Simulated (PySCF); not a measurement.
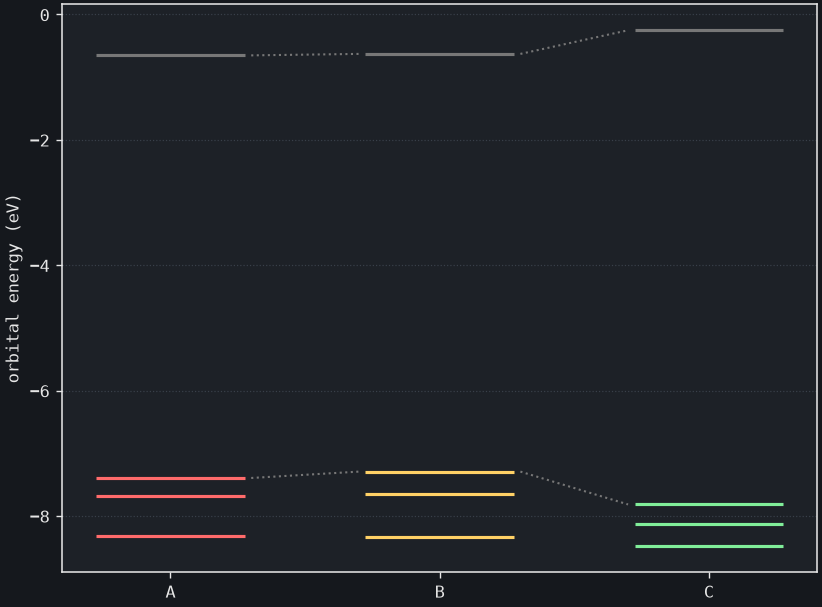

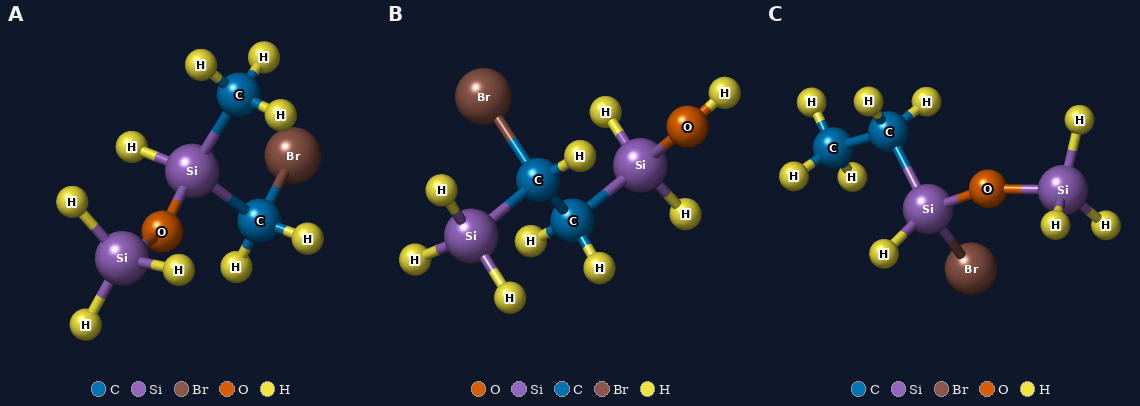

Related molecules: A is C₂H₉BrOSi₂, SMILES C[Si@@H](CBr)O[SiH3]; B is C₂H₉BrOSi₂, SMILES O[SiH2]C[C@H]([SiH3])Br; C is C₂H₉BrOSi₂, SMILES CC[Si@@H](Br)O[SiH3]. Frontier orbital energies, B3LYP/def2-SVPD, PySCF 2.14.0, at a GFN2-xTB geometry (no frequency check); drawn are at most three filled levels and, in grey, the LUMO with any level within 0.03 eV of it; dotted lines join the HOMOs and the LUMOs.

What does the change do to the frontier levels?

Answer. From A to B the HOMO rises by 0.10 eV and the LUMO hardly moves, so the separation goes from 6.74 to 6.66 eV. From A to C the HOMO falls by 0.42 eV and the LUMO rises by 0.40 eV, so the separation goes from 6.74 to 7.56 eV.

Limits of at least one run: one conformer of a flexible molecule; spin-orbit coupling is left out, and with Br it can shift these levels and split any degenerate set; the tight-binding geometry is rougher than a DFT one and adds to the error.

Cost: 3 timed runs behind this (TDDFT B3LYP/def2-SVPD; inputs of 15 atoms) took 84 to 96 s of wall time each, on one thread of Arm Neoverse N1. The hosts were shared with other jobs, which can slow a run.
